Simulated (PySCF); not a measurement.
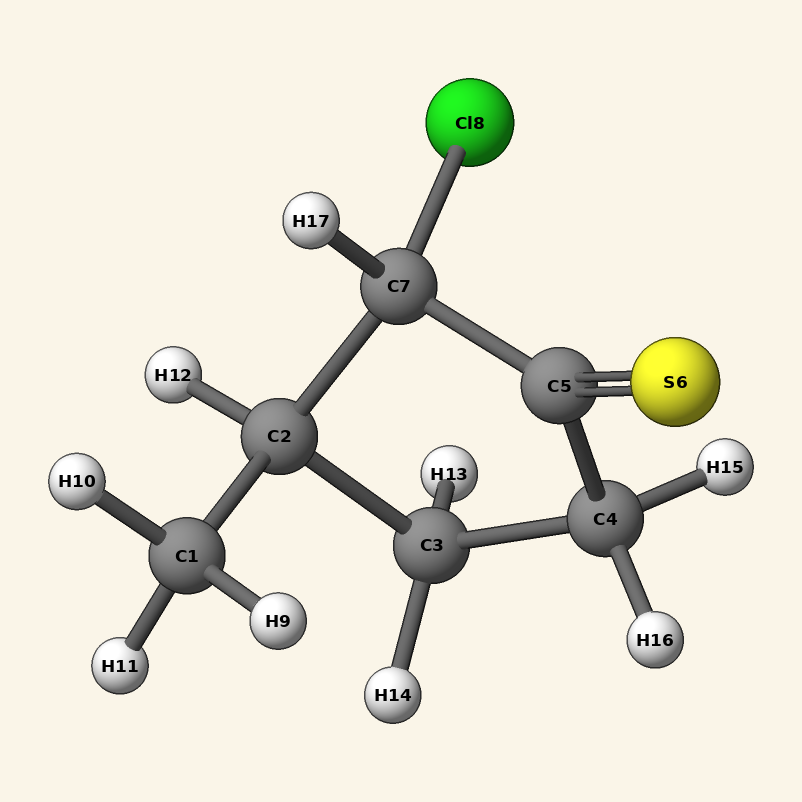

The questions are on isotropic NMR shieldings of the C atoms. Geometry: a frame of a GFN2-xTB molecular-dynamics simulation, not a minimum. Method: GIAO PBE0/pcSseg-1 NMR shielding, non-relativistic, gas phase (PySCF 2.14.0).

Question: Which C atom is the most shielded (lowest chemical shift)?

Answer: C1 (167.6 ppm).

Question: Which C atom is the least shielded (highest chemical shift)?

Answer: C5 (−96.7 ppm).

Question: How wide is the range of C shifts?

Answer: 264.3 ppm.

List the isotropic NMR shieldings of the C atoms.

```json
{"atom": "C1", "σ (ppm)": "167.6"}
{"atom": "C2", "σ (ppm)": "133.3"}
{"atom": "C3", "σ (ppm)": "151.2"}
{"atom": "C4", "σ (ppm)": "132.0"}
{"atom": "C5", "σ (ppm)": "−96.7"}
{"atom": "C7", "σ (ppm)": "111.8"}
```

Timing: the PBE0/pcSseg-1 NMR shielding run behind this (17 atoms in its input) needed 42 s of wall time on one thread of Intel Xeon Platinum 8488C, with a peak memory of 0.86 GiB. The host was shared, so the time is rough.
